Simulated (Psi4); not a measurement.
Energy and gradient calculation, with input and output: SnCl$_{2}$F$_{2}$ (charge +1)

- system: SnCl$_{2}$F$_{2}$, charge +1, multiplicity 2
- method: SVWN5/def2-SVP, UKS (Psi4 1.11)

The run did not end well. The geometry is that of the parent species in another charge or spin state. The geometry comes from this level: PBE0-D4/def2-TZVP.

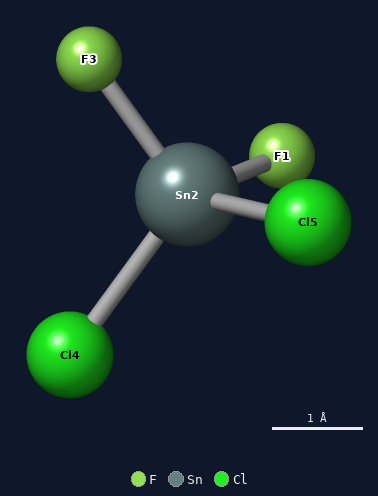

*The structure (ball-and-stick view, seen at a tilt; atoms are numbered from 1 in the order of the input). Sticks mark near contacts.*

**Input (calc.dat)**
```
memory 2.2 GB

molecule molecule1 {
  1 2
  F     -0.25700275    -0.60187777     3.53662244
  Sn     0.05971535    -0.06916398     0.02570028
  F      2.85159672    -2.04128216    -0.98851574
  Cl    -3.47274970    -1.49855282    -1.94641791
  Cl     0.91273772     4.07179288    -0.70562373
  units bohr
  symmetry c1
  no_reorient
  no_com
}

set basis def2-SVP
set reference uks
set puream true
set e_convergence 1e-09
set d_convergence 1e-06
set scf_type pk
set dft_radial_points 99
set dft_spherical_points 590
set maxiter 150
set level_shift 0.3
set level_shift_cutoff 1e-09

e, wfn = gradient("scf", dft_functional={"name": "SVWN5", "x_functionals": {"LDA_X": {}}, "c_functionals": {"LDA_C_VWN": {}}}, return_wfn=True)
oeprop(wfn, "WIBERG_LOWDIN_INDICES", "MULLIKEN_CHARGES", "QUADRUPOLE", title="SCF")
print_variables()
```

Hardware: 1 thread of Intel Xeon (Granite Rapids), 32 GiB of memory available, shared host.

Launch command:
```bash
psi4 -i calc.dat -o calc.out -n 1
```

**What the program printed**
```
Psi4 1.11 release

gradient() will perform analytic gradient computation.

   => Loading Basis Set <=

    Name: DEF2-SVP
    Role: ORBITAL
    Keyword: BASIS

    !!!  WARNING: ECP capability is in beta. Please check occupations closely.  !!!

         ---------------------------------------------------------
                                   SCF
                              UKS Reference
                        1 Threads,   2098 MiB Core
         ---------------------------------------------------------

  ==> Geometry <==

    Molecular point group: c1
    Full point group: C1

    Geometry (in Bohr), charge = 1, multiplicity = 2:

       Center              X                  Y                   Z               Mass
    ------------   -----------------  -----------------  -----------------  -----------------
         F           -0.257002750000    -0.601877770000     3.536622440000    18.998403162730
         SN           0.059715350000    -0.069163980000     0.025700280000   119.902201630000
         F            2.851596720000    -2.041282160000    -0.988515740000    18.998403162730
         CL          -3.472749700000    -1.498552820000    -1.946417910000    34.968852682000
         CL           0.912737720000     4.071792880000    -0.705623730000    34.968852682000

  Running in c1 symmetry.

  Rotational constants: A =      0.07063  B =      0.04967  C =      0.04146 [cm^-1]
  Rotational constants: A =   2117.35798  B =   1489.15291  C =   1243.00054 [MHz]
  Nuclear repulsion =  435.160609086283159

  Charge       = 1
  Multiplicity = 2
  Electrons    = 73
  Nalpha       = 37
  Nbeta        = 36

  ==> Algorithm <==

  SCF Algorithm Type is PK.
  DIIS enabled.
  MOM disabled.
  Fractional occupation disabled.
  Guess Type is SAD.
  Energy threshold   = 1.00e-09
  Density threshold  = 1.00e-06
  Integral threshold = 1.00e-12

  ==> Primary Basis <==

  Basis Set: DEF2-SVP
    Blend: DEF2-SVP
    Number of shells: 38
    Number of basis functions: 90
    Number of Cartesian functions: 96
    Spherical Harmonics?: true
    Max angular momentum: 2

  Core potential: DEF2-SVP
    Number of shells: 4
    Number of ECP primitives: 18
    Number of ECP core electrons: 28
    Max angular momentum: 3

  ==> DFT Potential <==

   => LibXC <=

    Version 7.1.2

   => Composite Functional: SVWN5 <=

    Slater exchange
    Vosko, Wilk & Nusair (VWN5)

    Deriv               =              1
    GGA                 =          FALSE
    Meta                =          FALSE

    Exchange Hybrid     =          FALSE
    MP2 Hybrid          =          FALSE

   => Exchange Functionals <=

    1.0000         XC_LDA_X

   => Correlation Functionals <=

    1.0000     XC_LDA_C_VWN

   => LibXC Density Thresholds  <==

    XC_LDA_C_VWN:  1.00E-15
    XC_LDA_X:  1.00E-15

   => Molecular Quadrature <=

    Radial Scheme          =       TREUTLER
    Pruning Scheme         =           NONE
    Nuclear Scheme         =       TREUTLER

    Blocking Scheme        =         OCTREE
    BS radius alpha        =              1
    Pruning alpha          =              1
    Radial Points          =             99
    Spherical Points       =            590
    Total Points           =         275596
    Total Blocks           =           2112
    Max Points             =            256
    Max Functions          =             83
    Weights Tolerance      =       1.00E-15

  ==> Integral Setup <==

  Using in-core PK algorithm.
   Calculation information:
      Number of atoms:                   5
      Number of AO shells:              38
      Number of primitives:             83
      Number of atomic orbitals:        96
      Number of basis functions:        90

      Integral cutoff                 1.00e-12
      Number of threads:                 1

  Performing in-core PK
  Using 16773120 doubles for integral storage.
  We computed 208082 shell quartets total.
  Whereas there are 274911 unique shell quartets.

  ==> DiskJK: Disk-Based J/K Matrices <==

    J tasked:                  Yes
    K tasked:                   No
    wK tasked:                  No
    Memory [MiB]:             1454
    Schwarz Cutoff:          1E-12

  Cached 100.0% of DFT collocation blocks in 0.116 [GiB].

  Minimum eigenvalue in the overlap matrix is 2.6999072861E-02.
  Reciprocal condition number of the overlap matrix is 7.9775865742E-03.
    Using symmetric orthogonalization.

  ==> Pre-Iterations <==

  SCF Guess: Superposition of Atomic Densities via on-the-fly atomic UHF (no occupation information).

   -------------------------
    Irrep   Nso     Nmo
   -------------------------
     A         90      90
   -------------------------
    Total      90      90
   -------------------------

  ==> Iterations <==

                        Total Energy        Delta E     RMS |[F,P]|

   @UKS iter SAD: -1328.18749486254774   -1.32819e+03   0.00000e+00
   @UKS iter   1: -1328.89368195128736   -7.06187e-01   7.00011e-03 ADIIS/DIIS/SHIFT
   @UKS iter   2: -1328.21759694925163    6.76085e-01   1.55308e-02 ADIIS/DIIS/SHIFT
   @UKS iter   3: -1328.73214340976551   -5.14546e-01   8.05894e-03 ADIIS/DIIS/SHIFT
   @UKS iter   4: -1328.90315960725093   -1.71016e-01   4.62326e-03 ADIIS/DIIS/SHIFT
   @UKS iter   5: -1328.97924701727015   -7.60874e-02   2.33986e-03 ADIIS/DIIS/SHIFT
   @UKS iter   6: -1329.00723052732133   -2.79835e-02   1.06491e-03 ADIIS/DIIS/SHIFT
   @UKS iter   7: -1329.02589990797355   -1.86694e-02   5.69042e-04 ADIIS/DIIS/SHIFT
   @UKS iter   8: -1329.03968768730442   -1.37878e-02   6.78128e-04 ADIIS/DIIS/SHIFT
   @UKS iter   9: -1329.04954319105991   -9.85550e-03   6.56121e-04 ADIIS/DIIS/SHIFT
[... 131 lines of further cycles ...]
   @UKS iter 141: -1329.07049888925712   -2.51031e-05   2.24940e-05 DIIS/SHIFT
   @UKS iter 142: -1329.07052323875700   -2.43495e-05   2.13544e-05 DIIS/SHIFT
   @UKS iter 143: -1329.07054472217715   -2.14834e-05   2.52997e-05 DIIS/SHIFT
   @UKS iter 144: -1329.07056085754402   -1.61354e-05   3.91261e-05 DIIS/SHIFT
   @UKS iter 145: -1329.07056848376351   -7.62622e-06   6.10867e-05 DIIS/SHIFT
   @UKS iter 146: -1329.07058601118820   -1.75274e-05   6.23120e-05 DIIS/SHIFT
   @UKS iter 147: -1329.07060929436943   -2.32832e-05   5.55941e-05 DIIS/SHIFT
   @UKS iter 148: -1329.07063965768293   -3.03633e-05   3.77050e-05 DIIS/SHIFT
   @UKS iter 149: -1329.07066511853031   -2.54608e-05   3.04379e-05 DIIS/SHIFT
   @UKS iter 150: -1329.07068665638303   -2.15379e-05   2.72156e-05 DIIS/SHIFT

PsiException: Could not converge SCF iterations in 150 iterations.

  Failed to converge.

psi4.driver.p4util.exceptions.SCFConvergenceError: Could not converge SCF iterations in 150 iterations.

Printing out the relevant lines from the Psithon --> Python processed input file:
    core.set_global_option("DFT_RADIAL_POINTS", 99)
    core.set_global_option("DFT_SPHERICAL_POINTS", 590)
    core.set_global_option("MAXITER", 150)
    core.set_global_option("LEVEL_SHIFT", 0.3)
    core.set_global_option("LEVEL_SHIFT_CUTOFF", 1e-09)
--> e, wfn = gradient("scf", dft_functional={"name": "SVWN5", "x_functionals": {"LDA_X": {}}, "c_functionals": {"LDA_C_VWN": {}}}, return_wfn=True)
    oeprop(wfn, "WIBERG_LOWDIN_INDICES", "MULLIKEN_CHARGES", "QUADRUPOLE", title="SCF")
    print_variables()

!-------------------------------------------------------!
!                                                       !
!  Could not converge SCF iterations in 150 iterations. !
!                                                       !
!-------------------------------------------------------!

    Psi4 run time: 0:00:58.09
```

**What the run reported**

- outcome: not converged
- wall time: 59 s
- peak memory: 0.47 GiB

**What went wrong**

The run did not converge: “Could not converge SCF iterations in 150 iterations.” Its last values are not results. Further notes kept with the run: occupations held by overlap or a lasting level shift; may not be the lowest state.
